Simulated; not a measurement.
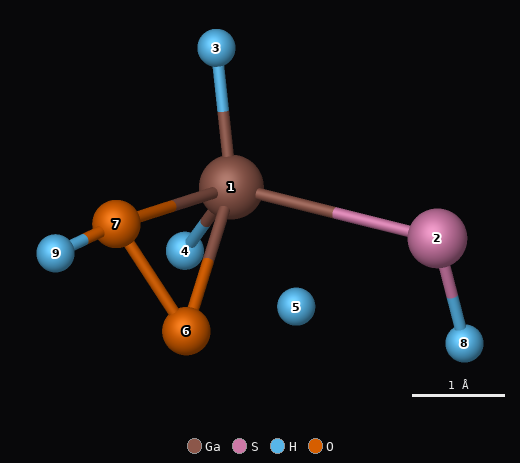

The starting structure (ball-and-stick view, seen at a tilt; atoms are numbered from 1 in the order of the input). Sticks mark near contacts. Bond lengths as drawn: Ga–H 1.55 Å, Ga–O 2.20 Å, Ga–S 2.65 Å, H–O 0.97 Å, H–S 1.33 Å and O–O 1.43 Å.

**Run report: GaH$_{5}$SO$_{2}$, geometry relaxation (part 1 of 2)**

GaH$_{5}$SO$_{2}$, computed with UKS PBE0/def2-SVP.

The input holds or restrains some coordinates. It belongs to a series of runs on one base structure; here: pulled along the bonds that form and break, towards end B. Figures and captions count atoms from 1; the log counts them from 0 in places.

**Input file**
```yaml
crystal:
  periodic: [false, false, false]
  atoms:
    - { symbol: Ga, position_ang: [-0.7622, -0.7619, -0.2586] }
    - { symbol: S, position_ang: [1.7688, -1.1626, 0.423] }
    - { symbol: H, position_ang: [-0.7909, -1.1815, -1.7541] }
    - { symbol: H, position_ang: [-1.9831, -0.9307, 0.6759] }
    - { symbol: H, position_ang: [1.0494, 0.4775, 0.4887] }
    - { symbol: O, position_ang: [-0.0269, 1.1646, 0.5111] }
    - { symbol: O, position_ang: [-0.4279, 1.3235, -0.8573] }
    - { symbol: H, position_ang: [1.6272, -1.2156, 1.7445] }
    - { symbol: H, position_ang: [-0.4543, 2.2868, -0.9732] }
magnetization:
  spin_polarized: true
basis:
  gaussian: { orbitals: def2-SVP }
hamiltonian:
  xc: pbe0
relax:
  f_tol: 0.15
  max_steps: 25
  restrain:
    - { distance: [0, 5], at: 1.88, k: 30.0 }
    - { distance: [4, 1], at: 1.36, k: 30.0 }
    - { distance: [0, 1], at: 3.57, k: 30.0 }
    - { distance: [4, 5], at: 2.27, k: 30.0 }
output:
  orbitals: {}
```

Launched with:
```bash
dft run input.yaml --threads 4 --pin off --max-ram 5120MiB --backend cpu --events-out ev --progress --plain --runs-dir out
```

**The program's output**
```
The last accepted step is kept in [file] (removed where the run ends without a failure and the disk answers)
Engine: dft, aarch64-unknown-linux-gnu
Functional definition: PBE0
  parameter a = 0.25
  parameter kappa = 0.804
  parameter beta = 0.06672455060314922
  exchange = (1 - a)*pbe_x(kappa = kappa, mu = beta*pi^2/3) + a*exact_x
  correlation = pbe_c(beta = beta)
1068 factors; integrals over basis functions are off by at most 2.9e-4 eV
mean field evaluation 1: about -67355.3536 eV, gradient 2.5e1 eV
mean field evaluation 2: about -67354.6456 eV, gradient 3.0e1 eV
mean field evaluation 4: about -67357.4190 eV, gradient 2.5e0 eV
mean field evaluation 8: about -67357.4417 eV, gradient 1.7e-1 eV
mean field evaluation 16: about -67357.4418 eV, gradient 1.4e-5 eV
mean field -67357.44184330 eV, -2475.3403312275 hartree, gradient 1.4e-5 eV, S^2 0.000000; 0 other end points of the search recorded, 0 dependent functions left out
the calculation of the forces begins
reference -67357.44187235 eV, -2475.3403322950 hartree; 34, 34 occupied and 69, 69 virtual orbitals, 1068 factors
relax step   1: F+E_penalty+E_count = -67357.44184330 eV  Δ(F+E_penalty+E_count) = +0.000e0 eV  max|allowed force component| = 1.422e0 eV/Å  E_restraint = 31.78556902 eV  max|allowed force component, restraints' pulls added| = 2.909e1 eV/Å  Δτ_max = 0.0000 Å  (30 SCF iters, accepted)
  distance Ga 0 - O 5 = 2.2010 Å
  distance H 4 - S 1 = 1.7921 Å
  distance Ga 0 - S 1 = 2.6516 Å
  distance H 4 - O 5 = 1.2771 Å
these checks for a lower state are left out or cut short: starts, cluster_reference, orbital_swaps, neighbouring_geometries, increment
1068 factors; integrals over basis functions are off by at most 3.1e-4 eV
mean field -67357.02706839 eV, -2475.3250885305 hartree, gradient 6.2e-5 eV, S^2 0.000000; 0 other end points of the search recorded, 0 dependent functions left out
[... from here on the field's lines of each further geometry are left out, up to the last ...]
relax step   2: F+E_penalty+E_count = -67357.02706839 eV  Δ(F+E_penalty+E_count) = +4.148e-1 eV  max|allowed force component| = 1.830e0 eV/Å  E_restraint = 15.34530779 eV  max|allowed force component, restraints' pulls added| = 2.157e1 eV/Å  Δτ_max = 0.1949 Å  (31 SCF iters, accepted)
relax step   3: F+E_penalty+E_count = -67357.08345927 eV  Δ(F+E_penalty+E_count) = -5.639e-2 eV  max|allowed force component| = 1.994e0 eV/Å  E_restraint = 5.53478583 eV  max|allowed force component, restraints' pulls added| = 1.218e1 eV/Å  Δτ_max = 0.1949 Å  (32 SCF iters, accepted)
relax step   4: F+E_penalty+E_count = -67357.25986760 eV  Δ(F+E_penalty+E_count) = -1.764e-1 eV  max|allowed force component| = 1.346e0 eV/Å  E_restraint = 0.48543931 eV  max|allowed force component, restraints' pulls added| = 3.855e0 eV/Å  Δτ_max = 0.1946 Å  (33 SCF iters, accepted)
relax step   5: F+E_penalty+E_count = -67357.58998212 eV  Δ(F+E_penalty+E_count) = -3.301e-1 eV  max|allowed force component| = 7.602e-1 eV/Å  E_restraint = 0.00372827 eV  max|allowed force component, restraints' pulls added| = 7.875e-1 eV/Å  Δτ_max = 0.1944 Å  (33 SCF iters, accepted)
relax step   6: F+E_penalty+E_count = -67357.77017656 eV  Δ(F+E_penalty+E_count) = -1.802e-1 eV  max|allowed force component| = 6.612e-1 eV/Å  E_restraint = 0.00153649 eV  max|allowed force component, restraints' pulls added| = 6.416e-1 eV/Å  Δτ_max = 0.2000 Å  (34 SCF iters, accepted)
relax step   7: F+E_penalty+E_count = -67357.86065465 eV  Δ(F+E_penalty+E_count) = -9.048e-2 eV  max|allowed force component| = 7.150e-1 eV/Å  E_restraint = 0.00133410 eV  max|allowed force component, restraints' pulls added| = 7.150e-1 eV/Å  Δτ_max = 0.2000 Å  (32 SCF iters, accepted)
relax step   8: F+E_penalty+E_count = -67357.90436867 eV  Δ(F+E_penalty+E_count) = -4.371e-2 eV  max|allowed force component| = 1.287e0 eV/Å  E_restraint = 0.00937749 eV  max|allowed force component, restraints' pulls added| = 1.287e0 eV/Å  Δτ_max = 0.1953 Å  (31 SCF iters, accepted)
relax step   9: F+E_penalty+E_count = -67357.92868361 eV  Δ(F+E_penalty+E_count) = -2.431e-2 eV  max|allowed force component| = 1.372e0 eV/Å  E_restraint = 0.00537775 eV  max|allowed force component, restraints' pulls added| = 1.372e0 eV/Å  Δτ_max = 0.1083 Å  (30 SCF iters, accepted)
relax step  10: F+E_penalty+E_count = -67357.95115935 eV  Δ(F+E_penalty+E_count) = -2.248e-2 eV  max|allowed force component| = 1.934e0 eV/Å  E_restraint = 0.00504463 eV  max|allowed force component, restraints' pulls added| = 1.934e0 eV/Å  Δτ_max = 0.2000 Å  (33 SCF iters, accepted)
relax step  11: F+E_penalty+E_count = -67357.97921222 eV  Δ(F+E_penalty+E_count) = -2.805e-2 eV  max|allowed force component| = 5.548e-1 eV/Å  E_restraint = 0.00769085 eV  max|allowed force component, restraints' pulls added| = 3.753e-1 eV/Å  Δτ_max = 0.1413 Å  (31 SCF iters, accepted)
relax step  12: F+E_penalty+E_count = -67357.99441105 eV  Δ(F+E_penalty+E_count) = -1.520e-2 eV  max|allowed force component| = 5.135e-1 eV/Å  E_restraint = 0.00679098 eV  max|allowed force component, restraints' pulls added| = 1.576e-1 eV/Å  Δτ_max = 0.1540 Å  (33 SCF iters, accepted)
the calculation of the forces begins
reference -67357.99917588 eV, -2475.3608128218 hartree; 34, 34 occupied and 69, 69 virtual orbitals, 1068 factors
relax step  13: F+E_penalty+E_count = -67357.99914646 eV  Δ(F+E_penalty+E_count) = -4.735e-3 eV  max|allowed force component| = 5.206e-1 eV/Å  E_restraint = 0.00698280 eV  max|allowed force component, restraints' pulls added| = 9.572e-2 eV/Å  Δτ_max = 0.0365 Å  (29 SCF iters, accepted)
  distance Ga 0 - O 5 = 1.8602 Å
  distance H 4 - S 1 = 1.3586 Å
  distance Ga 0 - S 1 = 3.5619 Å
  distance H 4 - O 5 = 2.2722 Å
1068 factors; integrals over basis functions are off by at most 9.0e-4 eV
mean field evaluation 96: about -67357.9532 eV, gradient 3.7e0 eV
```

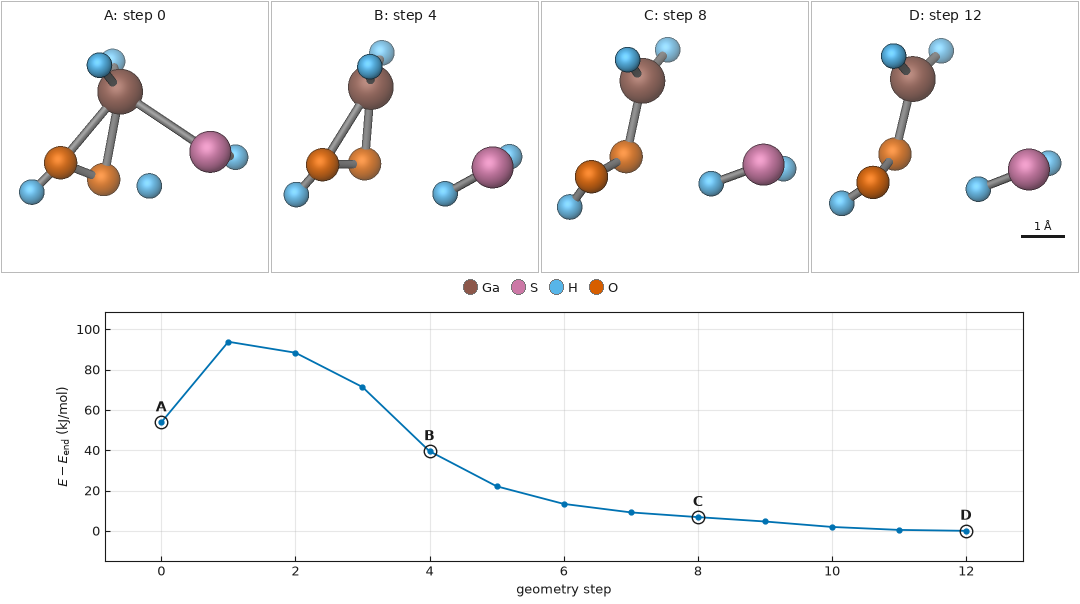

Frames of the restrained relaxation (ball-and-stick view, seen on its broad side) above the curves, on which the letters mark them (the first geometry is step 0 here and step 1 in the log).

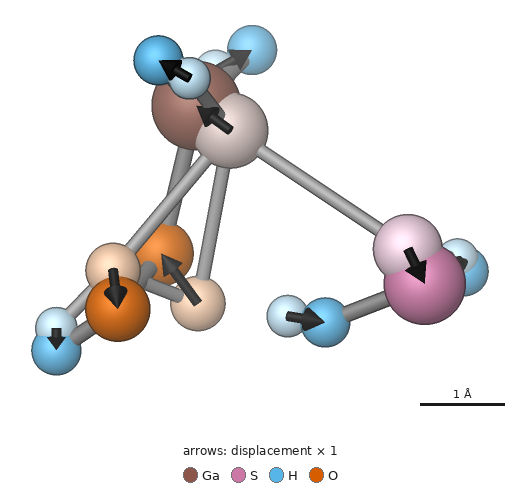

Start (faint) and end (solid) with the displacements as black arrows, at true length (ball-and-stick view, seen on its broad side). The two geometries are laid on each other by the best rigid fit. The energy falls by 53.8 kJ/mol in 12 geometry steps. The largest force component goes from 1.4 to 0.52 eV/Å. The largest move after the best rigid fit is that of O6, 0.75 Å. By element the largest moves are O 0.75 Å, Ga 0.53 Å, H 0.51 Å, S 0.46 Å. Among the contacts that change: Ga1–S2 2.652 → 3.562 Å, Ga1–O7 2.195 → 2.706 Å, S2–H5 1.792 → 1.359 Å, Ga1–O6 2.201 → 1.860 Å. New bonds form: S2–H5 (1.79 → 1.36 Å). Among the angles that change: Ga1–O6–O7 70.7° → 109.9°, H3–Ga1–H4 122.5° → 133.4°, H4–Ga1–O6 98.5° → 108.8°. (Atoms are counted from 1 in the order of the input.)

```
mean field -67357.99914646 eV, -2475.3608117408 hartree, gradient 4.5e-5 eV, S^2 0.000000; 1 other end points of the search recorded, 0 dependent functions left out
the calculation of the forces begins
reference -67357.99917588 eV, -2475.3608128218 hartree; 34, 34 occupied and 69, 69 virtual orbitals, 1068 factors
Total energy: -67357.99917588 eV, -2475.3608128218 hartree
Atom 0 at    -1.288237    -0.691743    -0.348046 Å, force     0.440353     0.500531     0.208689 eV/Å
Atom 1 at     2.127039    -0.978132     0.621922 Å, force    -0.333548     0.141014    -0.027851 eV/Å
Atom 2 at    -1.243457    -1.082549    -1.851109 Å, force     0.015945     0.007323     0.004892 eV/Å
Atom 3 at    -1.897613    -1.368937     0.915660 Å, force    -0.000265    -0.006658     0.007250 eV/Å
Atom 4 at     1.470925     0.208640     0.538936 Å, force     0.111170    -0.056706    -0.081475 eV/Å
Atom 5 at    -0.626660     0.980010     0.129257 Å, force    -0.279299    -0.520617    -0.124920 eV/Å
Atom 6 at     0.034222     1.580438    -0.989363 Å, force    -0.032195     0.070331    -0.003409 eV/Å
Atom 7 at     1.713826    -1.136988     1.896197 Å, force     0.031660    -0.080260     0.038693 eV/Å
Atom 8 at    -0.289944     2.489363    -0.913455 Å, force     0.046178    -0.054958    -0.021870 eV/Å
Dipole moment:    -0.290929     0.118826     0.084280 e Å
```

**Trajectory as extended XYZ (Å, eV, eV/Å), 13 frames, from step=1 to step=13**
```
9
Properties=species:S:1:pos:R:3:forces:R:3 step=1 energy=-67357.44184
Ga   -0.7622   -0.7619   -0.2586    0.5750  -0.4890   0.2660
S     1.7688   -1.1626    0.4230   -1.1688   0.8517  -0.7861
H    -0.7909   -1.1815   -1.7541    0.2630  -0.0425  -0.1511
H    -1.9831   -0.9307    0.6759    0.0209  -0.0521   0.4066
H     1.0494    0.4775    0.4887   -1.2202   0.4718  -0.2477
O    -0.0269    1.1646    0.5111    1.4220  -1.2428   0.1523
O    -0.4279    1.3235   -0.8573    0.3243   0.7784  -0.2092
H     1.6272   -1.2156    1.7445   -0.1477  -0.1060   0.6170
H    -0.4543    2.2868   -0.9732   -0.0684  -0.1696  -0.0478
9
Properties=species:S:1:pos:R:3:forces:R:3 step=2 energy=-67357.02707
Ga   -0.8986   -0.6787   -0.2838    1.2640   0.4445  -0.3197
S     1.9097   -1.1160    0.4616   -1.4596   1.8299  -0.6845
H    -0.7901   -1.1811   -1.7563    0.2810  -0.0044   0.0682
H    -1.9946   -0.9315    0.6869   -0.8468  -0.2980   0.9977
H     1.1863    0.3389    0.4822    0.1722  -1.1125   0.0303
O    -0.1522    1.1615    0.5022    0.9341  -1.8172   0.7199
O    -0.4307    1.3334   -0.8732   -0.0813   0.9382  -1.2175
H     1.6252   -1.2169    1.7558   -0.0779  -0.1465   0.6526
H    -0.4548    2.2906   -0.9753   -0.1857   0.1661  -0.2469
9
Properties=species:S:1:pos:R:3:forces:R:3 step=3 energy=-67357.08346
Ga   -1.0007   -0.5986   -0.3047    1.3750   0.6768  -0.6109
S     2.0112   -1.0833    0.4899   -1.1259   1.5150  -0.3546
H    -0.7864   -1.1805   -1.7529    0.2228   0.1116   0.3138
H    -2.0084   -0.9365    0.7010   -1.2734  -0.5339   1.2496
H     1.3397    0.2188    0.4869    0.5872  -1.1288   0.0162
O    -0.2883    1.1579    0.4921    0.4738  -1.9945   1.2298
O    -0.4341    1.3452   -0.8940   -0.0260   0.9726  -1.9070
H     1.6250   -1.2189    1.7619    0.0003  -0.1867   0.4371
H    -0.4580    2.2960   -0.9802   -0.2338   0.5679  -0.3740
```

Time and hardware: the PBE0/def2-SVP relaxation behind this (9 atoms in its input) needed 55 s of wall time on 4 threads of Arm Neoverse N1, with a peak memory of 0.36 GiB. The host was shared, and the program was a development build.
